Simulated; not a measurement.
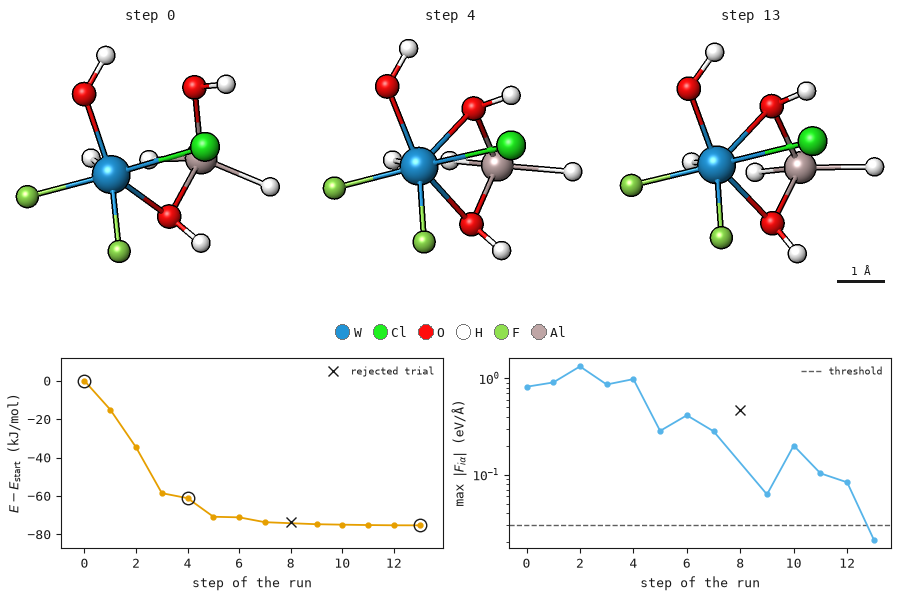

Frames of a relaxation of WAlH₆O₃ClF₂, marked on the history of the run. The picture is a ball-and-stick view, seen from a free direction.

The run was meant to prepare an end point of a later path (reaction) calculation, from a guessed geometry; whether the relaxed structure still is that end point isn't judged here.

Theory: RKS PBE/def2-SVP. Settings: no spin polarisation; force threshold 0.03 eV/Å; at most 50 steps.

Question: Describe the path.

Answer: The largest move after the best rigid fit is that of an O atom, 0.67 Å. Largest moves by element: O 0.67 Å, H 0.57 Å, F 0.36 Å, W 0.31 Å, Cl 0.23 Å, Al 0.21 Å. Near-neighbour distances that change, for instance: O–W 3.116 → 2.172 Å, H–W 3.298 → 2.613 Å, Al–O 2.015 → 1.907 Å, O–W 2.006 → 2.094 Å. New bonds form, among them: O–W (3.12 → 2.17 Å). Among the angles between lasting bonds that change: O–W–O 137.8° → 155.8°, H–W–O 85.3° → 102.6°, O–W–F 137.6° → 122.4°. Among other motions, torsion angles change about O–W by about 20°, Al–O by about 20°. Over 12 accepted moves (13 points after the start) the energy falls by 75.3 kJ/mol. The largest force component goes from 0.82 to 0.021 eV/Å. The line search rejected the trial step at point 8 of the run, counted from 0. Cost: 53 s on 4 threads of Arm Neoverse V2, with other jobs on the host, peak memory 0.28 GiB. From step 0 to 4: an O atom moves most (0.76 Å), energy −61.1 kJ/mol. From step 4 to 13: an H atom moves most (0.58 Å), energy −14.2 kJ/mol.
